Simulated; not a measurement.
Ligand exchange: GeH2(GeH3)F + B(CH3)2(OH) → GeH2(GeH3)(OH) + B(CH3)2F

Gas-phase species: GeH2(GeH3)F, singlet; B(CH3)2(OH), singlet; GeH2(GeH3)(OH), singlet; B(CH3)2F, singlet. The partners trade F for OH: Ge–F and B–OH bonds give way to Ge–OH and B–F.

Shapes, held fixed at every level: PBE0-D4/def2-TZVP. Flexible molecules stand in one conformer, not always the lowest. Programs: an electronic-structure code. The zero-point and thermal change to 298 K, harmonic and unscaled (PBE0-D4/def2-TZVP), is -2.8 kJ/mol.

| level | kind | ΔH(298 K) (kJ/mol) | less CCSD(T)/def2-TZVPP |
| --- | --- | --- | --- |
| HF/def2-SVP | Hartree–Fock | +24.5 | +7.0 |
| HF/def2-TZVPP | Hartree–Fock | +17.5 | 0.0 |
| SPW92/def2-TZVPP | LDA | +20.2 | +2.7 |
| r2SCAN-D4/def2-TZVPP | meta-GGA | +19.0 | +1.5 |
| PBE0-D4/def2-TZVPP | global hybrid | +19.7 | +2.2 |
| wB97X-V/def2-TZVPP | range-separated hybrid | +20.4 | +2.9 |
| MP2/def2-SVP | perturbation theory | +25.6 | +8.1 |
| CCSD(T)/def2-TZVPP | coupled cluster or CI | +17.5 | 0.0 |

The highest level, CCSD(T)/def2-TZVPP, gives ΔH(298 K) = +17.5 kJ/mol; the levels span +17.5 to +25.6. The column of differences is taken from that level and isn't an error. No measured value is set beside it here. Relativity is left out for Ge. Outer-core shells of Ge are correlated, in sets that cover them unevenly.

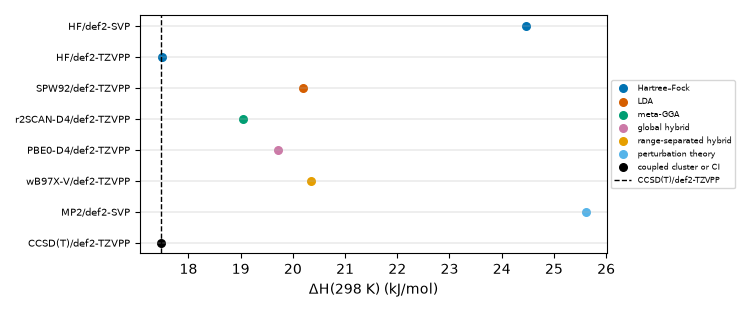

The values of the table, level by level.

Time and hardware: 28 timed runs behind this (inputs of 8 to 11 atoms) took 0.65 s to 3.3 min of wall time each (median 4.3 s), on 2 to 4 threads of Arm Neoverse V2 (where recorded). Of these: PBE0-D4/def2-TZVPP single point (4 runs), 1.4 to 3.4 s each; PBE0-D4/def2-TZVP vibrational analysis (4 runs), 56 s to 3.3 min each. This isn't a like-for-like benchmark. Some hosts were shared with other jobs. The program was a development build.
